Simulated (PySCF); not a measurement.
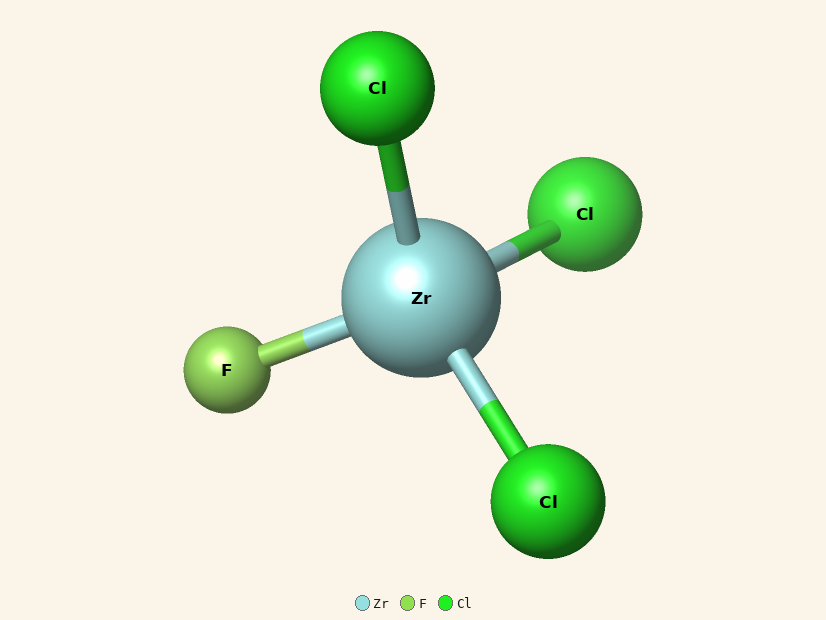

Charge 0, singlet. The computed structure is the end point of a PBE0-D3(BJ)/def2-SVP optimisation. No frequency run is at hand to confirm it as a minimum. Properties computed with B3LYP/pcSseg-1 (def2-TZVP on Zr), gas phase, core potentials on Zr (PySCF 2.14.0).

What does the calculation give?

The species is ZrCl₃F (`[F][Zr]([Cl])([Cl])[Cl]`).
- dipole moment: 0.17 D
- HOMO energy (Kohn–Sham orbital): −9.51 eV
- LUMO energy (Kohn–Sham orbital): −2.82 eV
- HOMO–LUMO gap: 6.69 eV

The B3LYP/pcSseg-1 Zr:def2-TZVP NMR shielding run behind this (5 atoms in its input) needed 9.1 s of wall time on one thread (processor not recorded).
